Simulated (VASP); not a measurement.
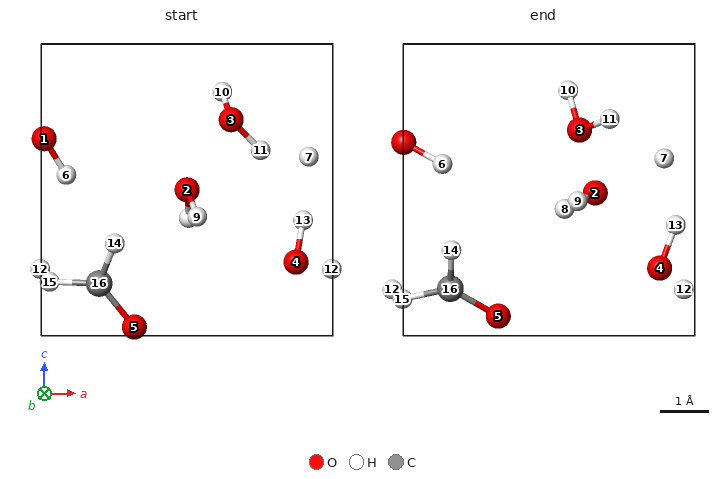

The structure of an amorphous cell of composition H10CO5 before (left) and after (right) a relaxation, at one scale.

The picture is a ball-and-stick view of the cell of the calculation (origin shifted), seen along the b axis.

The run lets the atoms move in a fixed cell.

Method: Kohn-Sham DFT of a periodic cell, PBE with D3(BJ), VASP PAW PBE potentials, recommended in VASP 6.6.1.

Input
```
SYSTEM = H10CO5
PREC = Accurate ; ENCUT = 520
EDIFF = 1E-6 ; ISMEAR = -1
SIGMA = 0.05 ; LREAL = Auto
LASPH = .True. ; NELM = 100
ALGO = Normal ; ISIF = 2
LWAVE = .False. ; LCHARG = .False.
GGA = PE ; IVDW = 12
IBRION = 2 ; NSW = 35
EDIFFG = -0.3
```

Run as
```bash
cat potpaw_PBE.64/O/POTCAR potpaw_PBE.64/H/POTCAR potpaw_PBE.64/C/POTCAR > POTCAR
mpirun -np 1 vasp_gam > vasp.out
```

Q: Describe what moved and what it gained.

A: The relaxation stopped without meeting its thresholds, so the last structure isn't shown to be converged. Over 34 geometry steps the energy falls by 81.1 meV per atom. The largest force component goes from 0.59 to 0.68 eV/Å. The atom that moves furthest is O2 (1.00 Å roughly along [3 1 0]). Largest moves by element: O 1.00 Å, H 0.91 Å, C 0.27 Å. The cell stays as it was. Among the contacts that change: H15–C16 1.104 → 1.128 Å, O1–H7 0.969 → 0.989 Å, O5–C16 1.220 → 1.211 Å, H14–C16 1.104 → 1.111 Å.

Limits of the set-up: the periodic images lie only 6.2 Å apart, so the values are limited by the cell's size.

Time and hardware: the PBE+D3(BJ) relaxation behind this (16 atoms in its input) lasted 7 min of wall time on one MPI rank of Intel Xeon Platinum 8488C (Sapphire Rapids). The host was shared with other jobs.
